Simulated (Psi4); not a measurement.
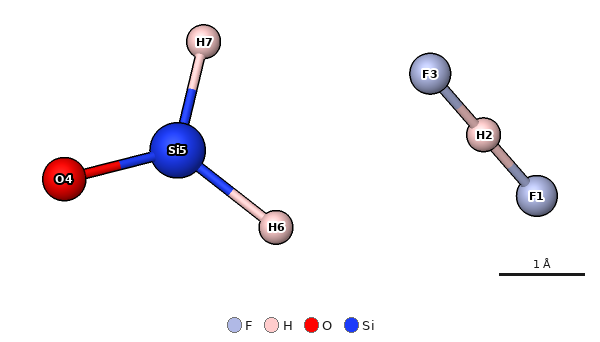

**Figure 1.** The structure as given in the input (ball-and-stick view, seen on its broad side; atoms are numbered from 1 in the order of the input).

**Interaction calculation, with input and output: SiH3OF2 (charge −1) (part 1 of 2)**

System: SiH3OF2, charge −1.
Method: SAPT2/aug-cc-pVDZ, RHF (Psi4 1.11).

Input file (input.in)
```
memory 1.6 GB

molecule dimer {
  -1 1
  F     -0.973200     0.344400    -0.491000
  H      0.000000     0.000000     0.000000
  F      0.973200    -0.344400     0.491000
  --
  0 1
  O      2.136040    -4.237800    -1.612720
  Si     1.066960    -3.423460    -0.911710
  H      0.340260    -2.289720    -1.538760
  H      0.620470    -3.663710     0.484670
  symmetry c1
  no_reorient
  no_com
}

set basis aug-cc-pVDZ
set scf_type df
set freeze_core true

energy('sapt2')
```

Machine: 1 thread of Intel Xeon @ 2.60GHz (Ice Lake), 24 GiB of memory available, shared host.

Launched with:
```bash
psi4 input.in input.out -n 1
```

The program's output
```
Psi4 1.11 release

   => Loading Basis Set <=

    Name: AUG-CC-PVDZ
    Role: ORBITAL
    Keyword: BASIS

   => Loading Basis Set <=

    Name: AUG-CC-PVDZ
    Role: ORBITAL
    Keyword: BASIS

  //>>>>>>>>>>>>>>>>>>>>>>>>>>>>>>>>>>>//
  //              Dimer HF             //
  //<<<<<<<<<<<<<<<<<<<<<<<<<<<<<<<<<<<//

   => Loading Basis Set <=

    Name: AUG-CC-PVDZ
    Role: ORBITAL
    Keyword: BASIS

         ---------------------------------------------------------
                                   SCF
                              RHF Reference
                        1 Threads,   1525 MiB Core
         ---------------------------------------------------------

  ==> Geometry <==

    Molecular point group: c1
    Full point group: C1

    Geometry (in Angstrom), charge = -1, multiplicity = 1:

       Center              X                  Y                   Z               Mass
    ------------   -----------------  -----------------  -----------------  -----------------
         F           -0.973200000000     0.344400000000    -0.491000000000    18.998403162730
         H            0.000000000000     0.000000000000     0.000000000000     1.007825032230
         F            0.973200000000    -0.344400000000     0.491000000000    18.998403162730
         O            2.136040000000    -4.237800000000    -1.612720000000    15.994914619570
         SI           1.066960000000    -3.423460000000    -0.911710000000    27.976926534650
         H            0.340260000000    -2.289720000000    -1.538760000000     1.007825032230
         H            0.620470000000    -3.663710000000     0.484670000000     1.007825032230

  Running in c1 symmetry.

  Rotational constants: A =      0.34365  B =      0.02068  C =      0.01987 [cm^-1]
  Rotational constants: A =  10302.33707  B =    619.85908  C =    595.63170 [MHz]
  Nuclear repulsion =  138.680138522037282

  Charge       = -1
  Multiplicity = 1
  Electrons    = 44
  Nalpha       = 22
  Nbeta        = 22

  ==> Algorithm <==

  SCF Algorithm Type is DF.
  DIIS enabled.
  MOM disabled.
  Fractional occupation disabled.
  Guess Type is SAD.
  Energy threshold   = 1.00e-08
  Density threshold  = 1.00e-08
  Integral threshold = 1.00e-12

  ==> Primary Basis <==

  Basis Set: AUG-CC-PVDZ
    Blend: AUG-CC-PVDZ
    Number of shells: 53
    Number of basis functions: 123
    Number of Cartesian functions: 131
    Spherical Harmonics?: true
    Max angular momentum: 2

   => Loading Basis Set <=

    Name: (AUG-CC-PVDZ AUX)
    Role: JKFIT
    Keyword: DF_BASIS_SCF

  ==> Integral Setup <==

  DFHelper Memory: AOs need 0.056 GiB; user supplied 1.118 GiB.
  SCF_SUBTYPE=INCORE selected. In-core MEM_DF algorithm will be used.
  Using in-core AOs.

  ==> MemDFJK: Density-Fitted J/K Matrices <==

    J tasked:                   Yes
    K tasked:                   Yes
    wK tasked:                   No
    Memory [MiB]:              1144
    Algorithm:                 Core
    Schwarz Cutoff:           1E-12
    Mask sparsity (%):       4.4815
    Fitting Condition:        1E-10

   => Auxiliary Basis Set <=

  Basis Set: (AUG-CC-PVDZ AUX)
    Blend: AUG-CC-PVDZ-JKFIT
    Number of shells: 160
    Number of basis functions: 482
    Number of Cartesian functions: 558
    Spherical Harmonics?: true
    Max angular momentum: 3

  Minimum eigenvalue in the overlap matrix is 7.7473831893E-04.
  Reciprocal condition number of the overlap matrix is 1.0602220139E-04.
    Using symmetric orthogonalization.

  ==> Pre-Iterations <==

  SCF Guess: Superposition of Atomic Densities via on-the-fly atomic UHF (no occupation information).

   -------------------------
    Irrep   Nso     Nmo
   -------------------------
     A        123     123
   -------------------------
    Total     123     123
   -------------------------

  ==> Iterations <==

                           Total Energy        Delta E     RMS |[F,P]|

   @DF-RHF iter SAD:  -562.68868715717372   -5.62689e+02   0.00000e+00
   @DF-RHF iter   1:  -564.24168589443229   -1.55300e+00   6.38299e-03 DIIS/ADIIS
   @DF-RHF iter   2:  -564.31736961595823   -7.56837e-02   5.54805e-03 DIIS/ADIIS
   @DF-RHF iter   3:  -564.48773246165251   -1.70363e-01   5.60174e-04 DIIS/ADIIS
   @DF-RHF iter   4:  -564.48958382613387   -1.85136e-03   1.80214e-04 DIIS/ADIIS
   @DF-RHF iter   5:  -564.48986506814038   -2.81242e-04   2.50453e-05 DIIS
   @DF-RHF iter   6:  -564.48987756475844   -1.24966e-05   8.14344e-06 DIIS
   @DF-RHF iter   7:  -564.48987981099583   -2.24624e-06   2.94280e-06 DIIS
   @DF-RHF iter   8:  -564.48988013408757   -3.23092e-07   8.86692e-07 DIIS
   @DF-RHF iter   9:  -564.48988015867099   -2.45834e-08   2.08141e-07 DIIS
   @DF-RHF iter  10:  -564.48988015929228   -6.21299e-10   8.36930e-08 DIIS
   @DF-RHF iter  11:  -564.48988015939540   -1.03114e-10   2.15988e-08 DIIS
   @DF-RHF iter  12:  -564.48988015941109   -1.56888e-11   5.93742e-09 DIIS
  Energy and wave function converged.

  ==> Post-Iterations <==

    Orbital Energies [Eh]
    ---------------------

    Doubly Occupied:

       1A    -68.714085     2A    -26.005701     3A    -25.994756
       4A    -20.397184     5A     -6.059576     6A     -4.166825
       7A     -4.165155     8A     -4.163283     9A     -1.294149
      10A     -1.247084    11A     -1.131709    12A     -0.565225
      13A     -0.499175    14A     -0.418217    15A     -0.401077
      16A     -0.362502    17A     -0.361993    18A     -0.336942
      19A     -0.333967    20A     -0.333482    21A     -0.315092
      22A     -0.311493

    Virtual:

      23A      0.134000    24A      0.147378    25A      0.159219
      26A      0.174860    27A      0.208162    28A      0.216195
      29A      0.218147    30A      0.231314    31A      0.291776
      32A      0.300256    33A      0.327803    34A      0.344824
      35A      0.374179    36A      0.380668    37A      0.400289
      38A      0.408032    39A      0.416977    40A      0.428020
      41A      0.451934    42A      0.469578    43A      0.482476
      44A      0.499333    45A      0.506727    46A      0.512260
      47A      0.518555    48A      0.543907    49A      0.553463
      50A      0.562502    51A      0.591545    52A      0.611096
      53A      0.618430    54A      0.622185    55A      0.683147
      56A      0.704688    57A      0.741157    58A      0.764559
      59A      0.796667    60A      0.820916    61A      0.832425
      62A      0.863853    63A      0.889521    64A      0.941568
      65A      0.950285    66A      1.027246    67A      1.086961
      68A      1.168266    69A      1.178252    70A      1.213216
      71A      1.268716    72A      1.295241    73A      1.367081
      74A      1.382286    75A      1.415751    76A      1.512006
      77A      1.575113    78A      1.614150    79A      1.638839
      80A      1.648139    81A      1.674614    82A      1.694156
      83A      1.712068    84A      1.757085    85A      1.765652
      86A      1.788476    87A      1.800934    88A      1.875465
      89A      1.923117    90A      1.970219    91A      1.980192
      92A      1.989853    93A      2.016453    94A      2.050130
      95A      2.075419    96A      2.094058    97A      2.161983
      98A      2.222975    99A      2.268784   100A      2.349509
     101A      2.458574   102A      2.522971   103A      2.750280
     104A      2.757151   105A      3.038913   106A      3.147776
     107A      3.802567   108A      3.817611   109A      3.836517
     110A      3.848792   111A      3.875306   112A      3.885122
     113A      3.924700   114A      5.148767   115A      5.172094
     116A      5.174711   117A      5.213259   118A      5.249732
     119A      5.258066   120A      5.269573   121A      5.319935
     122A      5.346576   123A      5.859388

    Final Occupation by Irrep:
              A
    DOCC [    22 ]
    NA   [    22 ]
    NB   [    22 ]

  @DF-RHF Final Energy:  -564.48988015941109

   => Energetics <=

    Nuclear Repulsion Energy =            138.6801385220372822
    One-Electron Energy =               -1071.1826886071701210
    Two-Electron Energy =                 368.0126699257216956
    Total Energy =                       -564.4898801594110864

Computation Completed

Properties will be evaluated at   0.000000,   0.000000,   0.000000 [a0]

Properties computed using the SCF density matrix

 Multipole Moments:

 ------------------------------------------------------------------------------------
     Multipole            Electronic (a.u.)      Nuclear  (a.u.)        Total (a.u.)
 ------------------------------------------------------------------------------------

 L = 1.  Multiply by 2.5417464519 to convert [e a0] to [Debye]
 Dipole X            :        -63.7071897           62.3354319           -1.3717577
 Dipole Y            :        167.3199107         -165.8882284            1.4316823
 Dipole Z            :         51.4467042          -50.4930852            0.9536190
 Magnitude           :                                                    2.2001869

 ------------------------------------------------------------------------------------

	total time  =          1 seconds =       0.02 minutes

  //>>>>>>>>>>>>>>>>>>>>>>>>>>>>>>>>>>>//
  //            Monomer A HF           //
  //<<<<<<<<<<<<<<<<<<<<<<<<<<<<<<<<<<<//

  ==> Geometry <==

    Molecular point group: c1
    Full point group: C1

    Geometry (in Angstrom), charge = -1, multiplicity = 1:

       Center              X                  Y                   Z               Mass
    ------------   -----------------  -----------------  -----------------  -----------------
         F           -0.973200000000     0.344400000000    -0.491000000000    18.998403162730
         H            0.000000000000     0.000000000000     0.000000000000     1.007825032230
         F            0.973200000000    -0.344400000000     0.491000000000    18.998403162730
      Gh(O)           2.136040000000    -4.237800000000    -1.612720000000    15.994914619570
      Gh(SI)          1.066960000000    -3.423460000000    -0.911710000000    27.976926534650
      Gh(H)           0.340260000000    -2.289720000000    -1.538760000000     1.007825032230
      Gh(H)           0.620470000000    -3.663710000000     0.484670000000     1.007825032230

  Running in c1 symmetry.

  Rotational constants: A =      0.34365  B =      0.02068  C =      0.01987 [cm^-1]
  Rotational constants: A =  10302.33707  B =    619.85908  C =    595.63170 [MHz]
  Nuclear repulsion =   27.080125616906727

  Charge       = -1
  Multiplicity = 1
  Electrons    = 20
  Nalpha       = 10
  Nbeta        = 10

  ==> Iterations <==

                           Total Energy        Delta E     RMS |[F,P]|

   @DF-RHF iter SAD:  -198.55858782671896   -1.98559e+02   0.00000e+00
   @DF-RHF iter   1:  -199.42736049522244   -8.68773e-01   4.29157e-03 DIIS/ADIIS
   @DF-RHF iter   2:  -199.48828583271026   -6.09253e-02   2.96235e-03 DIIS/ADIIS
   @DF-RHF iter   3:  -199.52612349562338   -3.78377e-02   1.03954e-04 DIIS/ADIIS
   @DF-RHF iter   4:  -199.52626468862027   -1.41193e-04   2.20159e-05 DIIS
   @DF-RHF iter   5:  -199.52626939147248   -4.70285e-06   3.49371e-06 DIIS
   @DF-RHF iter   6:  -199.52626954919970   -1.57727e-07   7.53756e-07 DIIS
   @DF-RHF iter   7:  -199.52626955806818   -8.86848e-09   1.18451e-07 DIIS
   @DF-RHF iter   8:  -199.52626955817081   -1.02631e-10   5.75294e-08 DIIS
   @DF-RHF iter   9:  -199.52626955818897   -1.81615e-11   5.42525e-09 DIIS
  Energy and wave function converged.

  ==> Post-Iterations <==

    Final Occupation by Irrep:
              A
    DOCC [    10 ]
    NA   [    10 ]
    NB   [    10 ]

  @DF-RHF Final Energy:  -199.52626955818897

   => Energetics <=

    Nuclear Repulsion Energy =             27.0801256169067273
    One-Electron Energy =                -340.3140181991593636
    Two-Electron Energy =                 113.7076230240636363
    Total Energy =                       -199.5262695581889716
```

Run time: the Psi4 run behind this (7 atoms in its input) took 11 s on one thread of Intel Xeon at 2.6 GHz (Ice Lake). The machine was shared, so the time is rough.
